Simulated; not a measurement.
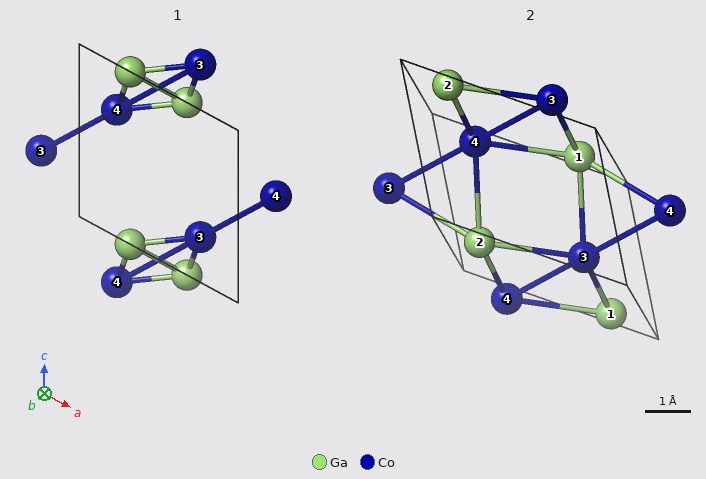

Two geometries of crystalline GaCo (a generated structure, set up in Immm) (coarse preliminary run), drawn at one scale. One is the start of a relaxation, the other its converged end. Style: ball-and-stick. Shown: the cell of the calculation, along the b axis.

Level of theory: DFT PBE, scalar-relativistic, plane waves, PAW. Set-up: plane-wave cutoff 420 eV; k-point mesh 6 × 6 × 6; occupations gaussian; smearing width 0.1 eV; collinear spin; cell and atoms relaxed; force threshold 0.04 eV/Å; at most 70 steps.

Which one is relaxed?

Structure 2 is the relaxed one. Over 20 accepted moves (24 points after the start) the energy falls by 7332 meV per atom. Largest force component: 47 eV/Å at the start, 0.0011 eV/Å at the end. Pressure: 174.78 GPa at the start and 0.01 GPa at the end. The line search rejected the trial step at point 9 of the run. At 3 points the geometry stayed and the basis and grid were re-selected for the new cell (energy shift of 60.2 meV per atom at most each time). The largest moves relative to the cell, 0.82 Å, are those of Ga1 and Ga2. Ga1 goes along [1 1 0]. Largest moves by element: Ga 0.82 Å, Co 0.14 Å. Cell: a = b = c 4.289 → 4.684 Å (+9.2 %), α 114.3° → 145.5°, β 107.2° → 112.2°, γ 107.0° → 78.3°. Volume −12.8 %. Some distances before and after: Ga1–Ga2 1.816 → 4.221 Å, Co3–Co3 4.650 → 2.777 Å, Ga1–Ga1 4.650 → 2.777 Å, Ga1–Co3 1.615 → 2.444 Å. New bonds form: Ga1–Co3 (3.09 → 2.48 Å), Ga1–Co4 (3.09 → 2.48 Å), Ga2–Co3 (3.09 → 2.48 Å), Ga2–Co4 (3.09 → 2.48 Å). Bonds break: Ga1–Ga2 (1.82 → 4.22 Å). Bond angles that change, for instance: Co3–Ga1–Co4 111.6° → 60.5°, Ga1–Co3–Ga2 68.4° → 119.5°, Ga1–Co3–Co4 145.8° → 120.3°. The space group stays Immm (No. 71). The program noted that the starting moments weren't kept. The run may lie on a higher electronic state than the lowest, so the end point isn't shown to be the ground-state structure. The run took 69 s on 4 threads of Intel(R) Xeon(R) 6975P-C (Granite Rapids) (shared host), peak memory 0.59 GiB.
